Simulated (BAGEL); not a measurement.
# MgSiH4O (SMILES [MgH][O][SiH3]): HF/STO-3G (density fitting with qzvpp-jkfit)

Aim: the vertical electron affinity of MgSiH4O at HF/STO-3G (density fitting with qzvpp-jkfit), from 2 runs. 

The results are computed with BAGEL 1.2.2.

3 further runs of the same task are left out: 1 that didn't finish, 2 set aside as unsound or not needed.

### 1 Starting point

The species is MgSiH4O (7 atoms), meant as a singlet with charge 0. As SMILES, `[MgH][O][SiH3]`. The shape is that of a PBE0-D4/def2-TZVP optimisation.

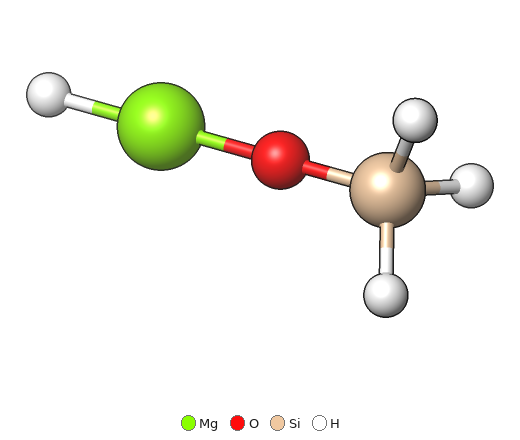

The structure, seen from a chosen angle (magnesium green, oxygen red, silicon light orange, hydrogen white).

### 2 The energy at HF/STO-3G (density fitting with qzvpp-jkfit)

Input file hf.json:

```json
{ "bagel": [

{
  "title": "molecule",
  "basis": "sto-3g",
  "df_basis": "qzvpp-jkfit",
  "angstrom": true,
  "geometry": [
    { "atom": "Mg", "xyz": [      -1.996200,      -0.730800,      -0.536500 ] },
    { "atom": "O", "xyz": [      -0.357000,      -0.142800,      -0.102800 ] },
    { "atom": "Si", "xyz": [       1.113900,       0.387400,       0.285700 ] },
    { "atom": "H", "xyz": [      -3.537300,      -1.283600,      -0.944300 ] },
    { "atom": "H", "xyz": [       1.836000,       0.918800,      -0.908200 ] },
    { "atom": "H", "xyz": [       1.049600,       1.486200,       1.294600 ] },
    { "atom": "H", "xyz": [       1.952200,      -0.703400,       0.865900 ] }
  ]
},

{
  "title": "hf"
},

{
  "title": "print",
  "file": "orbitals.molden",
  "orbitals": true
}

]}
```

Command:

```sh
BAGEL_NUM_THREADS=1 BAGEL hf.json > hf.out
```

The program printed:

```text
* using 1 threads per process

  ===============================================================
  ===============================================================

  *** Geometry ***

  { "atom" : "Mg", "xyz" : [     -3.772271,     -1.381012,     -1.013838 ] },
  { "atom" : "O", "xyz" : [     -0.674632,     -0.269853,     -0.194264 ] },
  { "atom" : "Si", "xyz" : [      2.104966,      0.732080,      0.539895 ] },
  { "atom" : "H", "xyz" : [     -6.684528,     -2.425652,     -1.784468 ] },
  { "atom" : "H", "xyz" : [      3.469537,      1.736280,     -1.716249 ] },
  { "atom" : "H", "xyz" : [      1.983457,      2.808511,      2.446439 ] },
  { "atom" : "H", "xyz" : [      3.689123,     -1.329233,      1.636314 ] },

  Number of auxiliary basis functions:      389

  Since a DF basis is specified, we compute 2- and 3-index integrals:
    o Being stored without compression. Storage requirement is 0.002 GB

  Number of basis functions:       27
  Number of electrons      :       38

    * METHOD: MOLECULE                             0.22

  *** RHF ***

  === Nuclear Repulsion ===
   122.9471312368

      * DIIS with orbital gradients will be used.

  === RHF iteration (sto-3g) ===
      0       -558.79403246          0.01940037           0.03
      1       -558.87940899          0.00716409           0.02
      2       -558.89184533          0.00116576           0.02
      3       -558.89235014          0.00014701           0.02
      4       -558.89236175          0.00004317           0.02
      5       -558.89236276          0.00000355           0.02
      6       -558.89236277          0.00000044           0.02
      7       -558.89236277          0.00000006           0.02
      8       -558.89236277          0.00000001           0.02
      9       -558.89236277          0.00000000           0.02
    * SCF iteration converged.

    * Permanent dipole moment:
           (    0.559506,     0.201112,     0.147917) a.u.

    * METHOD: HF                                   0.37

    * METHOD: PRINT                                0.01

  ===============================================================
```

Wall time 1.3 s (1 thread of AMD EPYC 7R43 (Zen 3), shared host); peak memory 0.081 GiB.

### 3 The doublet anion

Input file input.json:

```json
{ "bagel" : [

{
  "title" : "molecule",
  "basis" : "sto-3g",
  "df_basis" : "qzvpp-jkfit",
  "angstrom" : "true",
  "geometry" : [
    { "atom" : "Mg", "xyz" : [      -1.996200,      -0.730800,      -0.536500 ] },
    { "atom" : "O", "xyz" : [      -0.357000,      -0.142800,      -0.102800 ] },
    { "atom" : "Si", "xyz" : [       1.113900,       0.387400,       0.285700 ] },
    { "atom" : "H", "xyz" : [      -3.537300,      -1.283600,      -0.944300 ] },
    { "atom" : "H", "xyz" : [       1.836000,       0.918800,      -0.908200 ] },
    { "atom" : "H", "xyz" : [       1.049600,       1.486200,       1.294600 ] },
    { "atom" : "H", "xyz" : [       1.952200,      -0.703400,       0.865900 ] }
  ]
},

{
  "title" : "uhf",
  "charge" : -1,
  "nopen" : 1
},

{
  "title" : "print",
  "file" : "orbitals.molden",
  "orbitals" : "true"
}

]}
```

Command:

```sh
BAGEL_NUM_THREADS=1 BAGEL input.json > input.out
```

The program printed:

```text
* using 1 threads per process

  ===============================================================
  ===============================================================

  *** Geometry ***

  { "atom" : "Mg", "xyz" : [     -3.772271,     -1.381012,     -1.013838 ] },
  { "atom" : "O", "xyz" : [     -0.674632,     -0.269853,     -0.194264 ] },
  { "atom" : "Si", "xyz" : [      2.104966,      0.732080,      0.539895 ] },
  { "atom" : "H", "xyz" : [     -6.684528,     -2.425652,     -1.784468 ] },
  { "atom" : "H", "xyz" : [      3.469537,      1.736280,     -1.716249 ] },
  { "atom" : "H", "xyz" : [      1.983457,      2.808511,      2.446439 ] },
  { "atom" : "H", "xyz" : [      3.689123,     -1.329233,      1.636314 ] },

  Number of auxiliary basis functions:      389

  Since a DF basis is specified, we compute 2- and 3-index integrals:
    o Being stored without compression. Storage requirement is 0.002 GB

  Number of basis functions:       27
  Number of electrons      :       38

    * METHOD: MOLECULE                             0.22

  *** Open-shell HF ***

  === Nuclear Repulsion ===
   122.9471312368

      * DIIS with orbital gradients will be used.

  === UHF iteration (sto-3g) ===
      0       -558.40491265          0.03979121           0.05
      1       -558.50184146          0.01801277           0.04
      2       -558.52213917          0.00786232           0.05
      3       -558.52612299          0.00134776           0.05
      4       -558.52661056          0.00020893           0.05
      5       -558.52665322          0.00006570           0.04
      6       -558.52666172          0.00003242           0.04
      7       -558.52666507          0.00000606           0.05
      8       -558.52666524          0.00000161           0.04
      9       -558.52666525          0.00000057           0.05
     10       -558.52666526          0.00000024           0.04
     11       -558.52666526          0.00000011           0.04
     12       -558.52666526          0.00000004           0.04
     13       -558.52666526          0.00000001           0.04
     14       -558.52666526          0.00000001           0.04
    * SCF iteration converged.

    * S^2 (UHF) is 0.7595

    * Permanent dipole moment:
           (   -1.655140,    -0.594885,    -0.437550) a.u.

    * METHOD: UHF                                  0.82

    * METHOD: PRINT                                0.01

  ===============================================================
```

It took 1.7 s on 1 thread of AMD EPYC 7R43 (Zen 3), shared host; peak memory 0.081 GiB.

### 4 Results

Level: HF/STO-3G (density fitting with qzvpp-jkfit).

| quantity | value |
| --- | --- |
| singlet MgSiH4O: total energy | -558.89236 Eh |
| singlet MgSiH4O: dipole moment | 1.56 D |
| singlet MgSiH4O: HOMO energy | -6.50 eV |
| singlet MgSiH4O: LUMO energy | 10.49 eV |
| singlet MgSiH4O: HOMO–LUMO gap | 16.99 eV |
| doublet anion: total energy | -558.52667 Eh |
| doublet anion: ⟨S²⟩ | 0.759 |
| vertical electron affinity (to the doublet anion) | -9.951 eV |

What this shows: The anion lies 9.95 eV (960 kJ/mol) above the neutral: the electron isn't bound at this level, and such a value depends on the basis. Without diffuse functions anions come out too high. Hartree–Fock misses the correlation that binds many anions. In a minimal basis such a difference can be off by several eV, whatever the method.
